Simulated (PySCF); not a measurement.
## CH$_{2}$BF$_{4}$Ga: geometry relaxation

- system: CH$_{2}$BF$_{4}$Ga, SMILES FB(F)[CH2][Ga]([F])[F]
- method: PBE0-D3(BJ)/def2-SVP geometry optimisation, gas phase (PySCF 2.14.0)

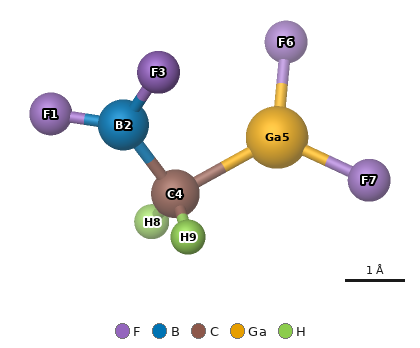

Fig. 1: The structure as given in the input (ball-and-stick view, seen at a tilt; atoms are numbered from 1 in the order of the input). Sticks mark near contacts. Bond lengths as drawn: B–C 1.59 Å, B–F 1.28 to 1.32 Å, C–Ga 2.02 Å, C–H 1.08 to 1.10 Å and F–Ga 1.76 to 1.77 Å.

### The input
```
{"job": {"xc": "PBE0", "basis": "def2-SVP", "d3": "d3bj", "grid": 1, "shake": 0.01, "kind": "geom"}, "charge": 0, "multiplicity": 1}
F     -2.391910    -0.042690    -0.958980
B     -1.393730    -0.047520    -0.158970
F     -1.528170     0.668070     0.946760
C     -0.000650    -0.784900    -0.392620
Ga     1.262760     0.541100     0.450730
F      1.137310     2.290450     0.300290
F      2.683420     0.068840     1.394570
H      0.216400    -1.028870    -1.426440
H      0.072380    -1.681630     0.238170
```

The first line tells a small driver script what to run in PySCF; the rest is the geometry in Å.

Machine: 1 CPU thread, shared host.

Launched with:
```bash
OMP_NUM_THREADS=1 python <driver script> task.json out
```

### Log
```
step   0  E = -2387.29686323  max force = 0.038188
step   1  E = -2387.30221864  max force = 0.007669
step   2  E = -2387.30305939  max force = 0.003015
step   3  E = -2387.30353213  max force = 0.003332
step   4  E = -2387.30392994  max force = 0.005784
step   5  E = -2387.30425188  max force = 0.004915
step   6  E = -2387.30446304  max force = 0.002111
step   7  E = -2387.30456956  max force = 0.001412
step   8  E = -2387.30469187  max force = 0.001350
step   9  E = -2387.30488874  max force = 0.002439
step  10  E = -2387.30495600  max force = 0.001000
step  11  E = -2387.30503094  max force = 0.002558
step  12  E = -2387.30507346  max force = 0.001164
step  13  E = -2387.30509765  max force = 0.000700
step  14  E = -2387.30509798  max force = 0.000944
step  15  E = -2387.30508915  max force = 0.000727
step  16  E = -2387.30508861  max force = 0.000465
step  17  E = -2387.30508925  max force = 0.000275
optimisation converged
```

### Trajectory as extended XYZ (Å, eV, eV/Å), 18 frames, from step=0 to step=17
```
9
Properties=species:S:1:pos:R:3:forces:R:3 step=0 energy=-64961.65649
F    -2.3919   -0.0427   -0.9590   -1.2933  -0.0975  -1.2774
B    -1.3937   -0.0475   -0.1590    1.9637  -0.5234   0.6485
F    -1.5282    0.6681    0.9468   -0.0876   0.1205   0.4952
C    -0.0006   -0.7849   -0.3926   -0.4840   1.4265   1.0316
Ga    1.2628    0.5411    0.4507    0.2353  -0.4000  -0.2341
F     1.1373    2.2904    0.3003    0.0037  -0.4641  -0.0015
F     2.6834    0.0688    1.3946   -0.5734   0.1539  -0.2773
H     0.2164   -1.0289   -1.4264    0.1807  -0.1070  -0.4228
H     0.0724   -1.6816    0.2382    0.0548  -0.1088   0.0378
9
Properties=species:S:1:pos:R:3:forces:R:3 step=1 energy=-64961.80222
F    -2.4040   -0.1112   -1.0170    0.2181   0.0138   0.1032
B    -1.4158   -0.0495   -0.1427    0.0487  -0.0064  -0.1256
F    -1.6544    0.6296    0.9739   -0.0935  -0.1167  -0.0240
C    -0.0056   -0.6933   -0.3469   -0.2309   0.3080   0.1656
Ga    1.3027    0.5262    0.4310   -0.3348  -0.2516  -0.3563
F     1.2686    2.2529    0.2830   -0.0197   0.3241  -0.0438
F     2.6664   -0.0351    1.3318    0.3943  -0.1459   0.3174
H     0.2286   -0.9346   -1.3931   -0.0148  -0.0816   0.0462
H     0.0715   -1.6027    0.2740    0.0326  -0.0437  -0.0828
9
Properties=species:S:1:pos:R:3:forces:R:3 step=2 energy=-64961.82510
F    -2.3755   -0.0971   -1.0511    0.1193   0.0504  -0.0363
B    -1.4164   -0.0480   -0.1489   -0.1254  -0.0610   0.0665
F    -1.7126    0.5673    0.9896   -0.0150  -0.0267   0.0042
C    -0.0073   -0.6783   -0.3362   -0.0146   0.1551   0.0838
Ga    1.3138    0.5276    0.4311    0.0798  -0.0774  -0.0476
F     1.2818    2.2627    0.2505    0.0011  -0.0201  -0.0229
F     2.6786   -0.0319    1.3669   -0.0649   0.0399  -0.0073
H     0.2311   -0.9234   -1.3797   -0.0031  -0.0438  -0.0168
H     0.0646   -1.5965    0.2718    0.0228  -0.0163  -0.0236
9
Properties=species:S:1:pos:R:3:forces:R:3 step=3 energy=-64961.83796
F    -2.3285   -0.0422   -1.0929   -0.0697   0.0666  -0.0012
B    -1.4237   -0.0508   -0.1388    0.0162   0.0213   0.0764
F    -1.7637    0.4966    1.0213   -0.0591  -0.0539  -0.0394
C    -0.0115   -0.6684   -0.3193    0.0632  -0.0812   0.0196
Ga    1.3258    0.5220    0.4261    0.1713   0.0522   0.0791
F     1.2934    2.2548    0.1935    0.0297  -0.1161  -0.0177
F     2.6800   -0.0200    1.3955   -0.1683   0.0862  -0.1123
H     0.2272   -0.9127   -1.3636   -0.0236   0.0097  -0.0333
H     0.0592   -1.5972    0.2723    0.0402   0.0151   0.0287
9
Properties=species:S:1:pos:R:3:forces:R:3 step=4 energy=-64961.84879
F    -2.2831    0.0689   -1.1022   -0.1662   0.0417  -0.2974
B    -1.4367   -0.0613   -0.1079   -0.0215   0.0618   0.1394
F    -1.8730    0.3420    1.0763    0.1706  -0.0899   0.0377
C    -0.0133   -0.6559   -0.2923   -0.0016  -0.2932  -0.0186
Ga    1.3524    0.5212    0.4026    0.1343   0.1908   0.1354
F     1.3427    2.2368    0.0566    0.0456  -0.1352   0.0353
F     2.6825    0.0224    1.4244   -0.1424   0.0622  -0.1232
H     0.2163   -0.8951   -1.3416   -0.0582   0.0963  -0.0154
H     0.0702   -1.5968    0.2782    0.0394   0.0655   0.1069
9
Properties=species:S:1:pos:R:3:forces:R:3 step=5 energy=-64961.85754
F    -2.2598    0.1170   -1.1159   -0.1307   0.0951  -0.0676
B    -1.4484   -0.0721   -0.0983    0.1434  -0.0669   0.0490
F    -1.8991    0.2437    1.1050   -0.0310   0.0268  -0.0244
C    -0.0190   -0.6548   -0.2803    0.0355  -0.2527  -0.0586
Ga    1.3528    0.5347    0.3938   -0.0173   0.1081   0.0231
F     1.3776    2.2364   -0.0014    0.0161  -0.0523   0.0319
F     2.6700    0.0555    1.4323   -0.0281  -0.0042  -0.0322
H     0.2034   -0.8851   -1.3333   -0.0183   0.0703  -0.0096
H     0.0806   -1.5929    0.2922    0.0305   0.0758   0.0884
9
Properties=species:S:1:pos:R:3:forces:R:3 step=6 energy=-64961.86329
F    -2.2547    0.1447   -1.1250    0.0190   0.0061   0.0149
B    -1.4472   -0.0812   -0.1070    0.0814   0.0470  -0.0188
F    -1.8984    0.2362    1.0953   -0.0487  -0.0025   0.0333
C    -0.0182   -0.6701   -0.2806   -0.0382  -0.1085  -0.0602
Ga    1.3398    0.5403    0.3956   -0.0727   0.0295  -0.0370
F     1.3797    2.2414    0.0135   -0.0168   0.0207  -0.0033
F     2.6568    0.0590    1.4284    0.0410  -0.0427   0.0372
H     0.2056   -0.8922   -1.3345    0.0190   0.0003   0.0035
H     0.0947   -1.5958    0.3084    0.0159   0.0502   0.0304
9
Properties=species:S:1:pos:R:3:forces:R:3 step=7 energy=-64961.86619
F    -2.2308    0.1883   -1.1336    0.0726  -0.0121   0.0450
B    -1.4415   -0.0807   -0.1102    0.0038   0.0299  -0.0370
F    -1.9095    0.2085    1.0933   -0.0384   0.0002   0.0374
C    -0.0179   -0.6822   -0.2785   -0.0532  -0.0243  -0.0657
Ga    1.3292    0.5415    0.3932   -0.0182   0.0194  -0.0251
F     1.3697    2.2404    0.0055   -0.0223   0.0409  -0.0097
F     2.6434    0.0645    1.4321    0.0381  -0.0384   0.0336
H     0.2110   -0.9016   -1.3319    0.0203  -0.0307   0.0148
H     0.1044   -1.5966    0.3241   -0.0026   0.0151   0.0067
9
Properties=species:S:1:pos:R:3:forces:R:3 step=8 energy=-64961.86952
F    -2.1750    0.2780   -1.1426    0.0548  -0.0158   0.0309
B    -1.4345   -0.0803   -0.1096   -0.0536   0.0318  -0.0275
F    -1.9449    0.1448    1.0916   -0.0041  -0.0242   0.0066
C    -0.0198   -0.7006   -0.2710   -0.0190   0.0694  -0.0161
Ga    1.3196    0.5438    0.3851    0.0299   0.0071  -0.0050
F     1.3526    2.2388   -0.0226   -0.0151   0.0171   0.0025
F     2.6304    0.0782    1.4366    0.0052  -0.0145  -0.0029
H     0.2160   -0.9209   -1.3225    0.0143  -0.0466   0.0182
H     0.1136   -1.5996    0.3492   -0.0125  -0.0242  -0.0068
9
Properties=species:S:1:pos:R:3:forces:R:3 step=9 energy=-64961.87488
F    -2.0881    0.4130   -1.1428    0.0454   0.0016   0.0384
B    -1.4325   -0.0806   -0.1085   -0.0786   0.0014  -0.0121
F    -2.0240    0.0246    1.0723    0.0461  -0.0339  -0.0497
C    -0.0236   -0.7157   -0.2541    0.0136   0.1254   0.0589
Ga    1.3152    0.5482    0.3750    0.0281  -0.0001  -0.0049
F     1.3459    2.2350   -0.0679   -0.0085  -0.0065   0.0176
F     2.6213    0.0977    1.4404   -0.0143   0.0009  -0.0273
H     0.2227   -0.9394   -1.3023    0.0050  -0.0441   0.0026
H     0.1211   -1.6006    0.3820   -0.0368  -0.0447  -0.0236
9
Properties=species:S:1:pos:R:3:forces:R:3 step=10 energy=-64961.87671
F    -2.0761    0.4302   -1.1444   -0.0030   0.0151   0.0498
B    -1.4333   -0.0778   -0.1101    0.0000  -0.0001  -0.0222
F    -2.0278    0.0118    1.0691   -0.0178  -0.0109  -0.0320
C    -0.0251   -0.7129   -0.2521    0.0332   0.0514   0.0430
Ga    1.3171    0.5466    0.3780    0.0001  -0.0182  -0.0189
F     1.3437    2.2349   -0.0585   -0.0085   0.0009   0.0150
F     2.6284    0.0920    1.4336    0.0043  -0.0026  -0.0116
H     0.2224   -0.9384   -1.2999    0.0068  -0.0253  -0.0049
H     0.1087   -1.6042    0.3783   -0.0152  -0.0104  -0.0180
9
Properties=species:S:1:pos:R:3:forces:R:3 step=11 energy=-64961.87874
F    -2.0499    0.4964   -1.1310    0.0005   0.0158  -0.0902
B    -1.4327   -0.0676   -0.1137    0.0389   0.0426  -0.0159
F    -2.0574   -0.0260    1.0491   -0.0572  -0.0313   0.1315
C    -0.0259   -0.7062   -0.2474   -0.0110  -0.1061  -0.0118
Ga    1.3273    0.5361    0.3857   -0.0417  -0.0254  -0.0311
F     1.3345    2.2307   -0.0248   -0.0013   0.0135   0.0091
F     2.6586    0.0688    1.4068    0.0366  -0.0077   0.0161
H     0.2259   -0.9337   -1.2945   -0.0005   0.0339  -0.0193
H     0.0778   -1.6162    0.3637    0.0356   0.0647   0.0115
9
Properties=species:S:1:pos:R:3:forces:R:3 step=12 energy=-64961.87990
F    -2.0452    0.5005   -1.1323   -0.0133   0.0198  -0.0003
B    -1.4345   -0.0646   -0.1107    0.0479  -0.0251  -0.0060
F    -2.0622   -0.0352    1.0527   -0.0419   0.0051   0.0269
C    -0.0278   -0.7055   -0.2462   -0.0198  -0.0599  -0.0242
Ga    1.3275    0.5345    0.3835   -0.0084  -0.0058  -0.0134
F     1.3311    2.2312   -0.0195    0.0001   0.0080   0.0081
F     2.6658    0.0648    1.3959    0.0149  -0.0017   0.0011
H     0.2225   -0.9300   -1.2945   -0.0034   0.0263  -0.0084
H     0.0809   -1.6135    0.3654    0.0238   0.0333   0.0162
9
Properties=species:S:1:pos:R:3:forces:R:3 step=13 energy=-64961.88056
F    -2.0413    0.5111   -1.1242   -0.0099   0.0028   0.0298
B    -1.4368   -0.0666   -0.1053    0.0246  -0.0183   0.0230
F    -2.0708   -0.0500    1.0565   -0.0068   0.0036  -0.0360
C    -0.0296   -0.7062   -0.2455   -0.0217  -0.0149  -0.0230
Ga    1.3278    0.5341    0.3782    0.0094   0.0185   0.0014
F     1.3250    2.2345   -0.0102   -0.0002  -0.0030   0.0032
F     2.6779    0.0614    1.3748   -0.0047   0.0004  -0.0095
H     0.2172   -0.9241   -1.2962   -0.0031   0.0091   0.0005
H     0.0888   -1.6120    0.3661    0.0123   0.0018   0.0106
9
Properties=species:S:1:pos:R:3:forces:R:3 step=14 energy=-64961.88057
F    -2.0419    0.5199   -1.1066   -0.0006  -0.0018   0.0232
B    -1.4392   -0.0732   -0.0950   -0.0225  -0.0223   0.0317
F    -2.0812   -0.0791    1.0630    0.0255  -0.0003  -0.0485
C    -0.0305   -0.7060   -0.2450   -0.0004   0.0274  -0.0042
Ga    1.3275    0.5393    0.3692    0.0151   0.0290   0.0065
F     1.3171    2.2434   -0.0020   -0.0037  -0.0070  -0.0046
F     2.6926    0.0633    1.3438   -0.0115  -0.0013  -0.0077
H     0.2106   -0.9154   -1.2988   -0.0018  -0.0071   0.0051
H     0.1030   -1.6099    0.3656   -0.0001  -0.0166  -0.0014
9
Properties=species:S:1:pos:R:3:forces:R:3 step=15 energy=-64961.88033
F    -2.0474    0.5171   -1.0931    0.0037  -0.0079   0.0104
B    -1.4408   -0.0828   -0.0877   -0.0280  -0.0055   0.0193
F    -2.0829   -0.1017    1.0697    0.0251  -0.0085  -0.0293
C    -0.0288   -0.7053   -0.2453    0.0101   0.0374   0.0105
Ga    1.3257    0.5477    0.3627    0.0090   0.0224   0.0040
F     1.3099    2.2525   -0.0047   -0.0052  -0.0046  -0.0064
F     2.6976    0.0732    1.3284   -0.0102  -0.0013  -0.0033
H     0.2086   -0.9104   -1.3006   -0.0006  -0.0125   0.0031
H     0.1162   -1.6080    0.3645   -0.0038  -0.0193  -0.0082
9
Properties=species:S:1:pos:R:3:forces:R:3 step=16 energy=-64961.88031
F    -2.0529    0.5097   -1.0880    0.0045  -0.0048  -0.0042
B    -1.4412   -0.0892   -0.0853   -0.0151  -0.0005  -0.0013
F    -2.0809   -0.1133    1.0724    0.0065  -0.0113   0.0062
C    -0.0264   -0.7040   -0.2454    0.0140   0.0239   0.0137
Ga    1.3243    0.5546    0.3604   -0.0007   0.0080  -0.0001
F     1.3057    2.2586   -0.0092   -0.0049   0.0004  -0.0057
F     2.6966    0.0818    1.3260   -0.0032   0.0001   0.0021
H     0.2104   -0.9091   -1.3008   -0.0007  -0.0082  -0.0011
H     0.1225   -1.6069    0.3638   -0.0005  -0.0075  -0.0095
9
Properties=species:S:1:pos:R:3:forces:R:3 step=17 energy=-64961.88033
F    -2.0549    0.5055   -1.0871    0.0010  -0.0031  -0.0036
B    -1.4414   -0.0922   -0.0849   -0.0014  -0.0024  -0.0074
F    -2.0797   -0.1192    1.0732   -0.0050  -0.0084   0.0131
C    -0.0249   -0.7030   -0.2452    0.0115   0.0141   0.0090
Ga    1.3236    0.5581    0.3600   -0.0035   0.0023  -0.0006
F     1.3027    2.2616   -0.0114   -0.0033   0.0024  -0.0044
F     2.6956    0.0863    1.3264   -0.0006   0.0023   0.0036
H     0.2122   -0.9086   -1.3005   -0.0012  -0.0046  -0.0017
H     0.1249   -1.6062    0.3635    0.0025  -0.0026  -0.0080
```

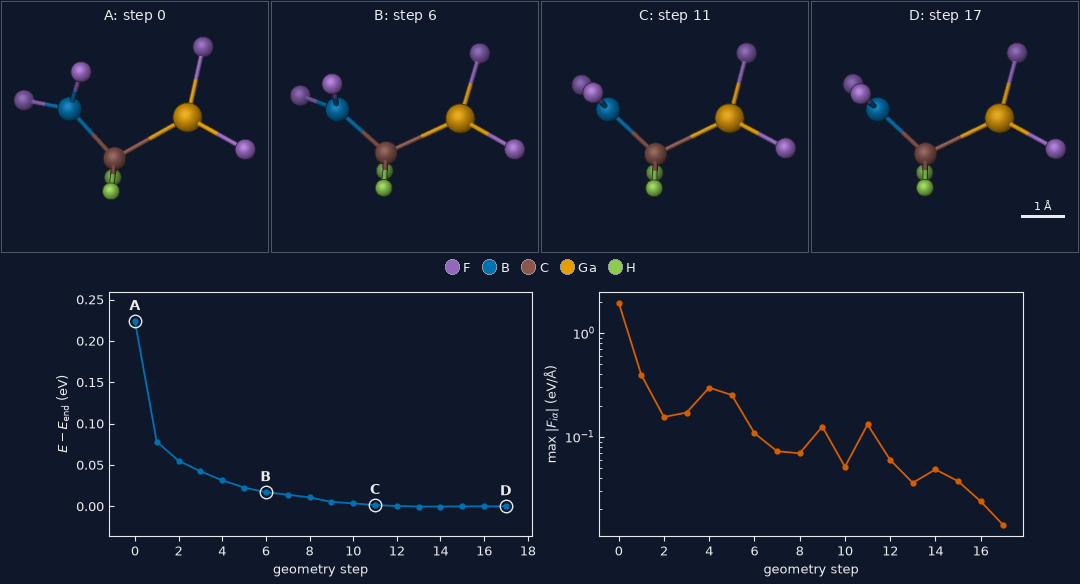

Fig. 2: Frames of the relaxation (ball-and-stick view, seen at a tilt) above the curves, on which the letters mark them (steps are counted from 0).

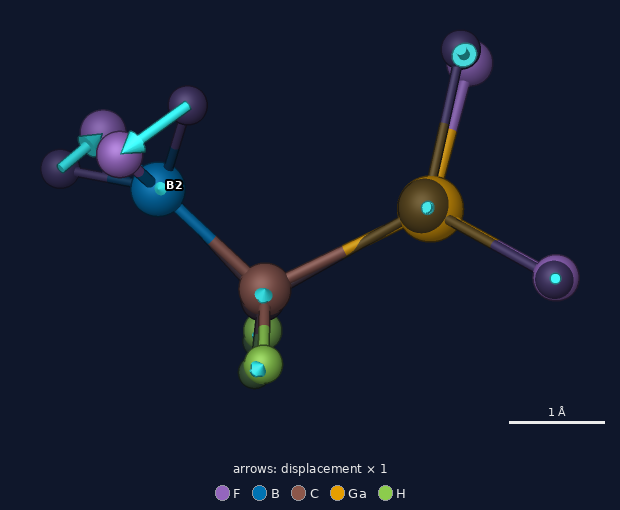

Fig. 3: Start (faint) and end (solid) with the displacements as teal arrows, at true length (ball-and-stick view, seen at a tilt). The two geometries are laid on each other by the best rigid fit. The largest move after the best rigid fit is that of F3, 0.95 Å. Largest moves by element: F 0.95 Å, H 0.18 Å, C 0.18 Å, Ga 0.12 Å, B 0.10 Å. Among the contacts that change: C4–Ga5 2.016 → 1.943 Å, B2–C4 1.593 → 1.551 Å, F1–B2 1.279 → 1.318 Å, Ga5–F7 1.770 → 1.743 Å. Among the angles that change: B2–C4–Ga5 100.5° → 110.2°, Ga5–C4–H8 114.9° → 105.7°, F1–B2–C4 126.3° → 121.7°. After 17 geometry steps the energy has fallen by 0.224 eV. Largest force component: 2 eV/Å at the start, 0.014 eV/Å at the end. (Atoms are counted from 1 in the order of the input.)

### Summary

- outcome: converged
- total energy: −2387.305089 hartree
- dipole moment: 2.86 D
- point group: C1
- wall time: 2.1 min
- peak memory: 0.51 GiB

Hardware used: one thread of Arm Neoverse V1. The machine was shared with other jobs.
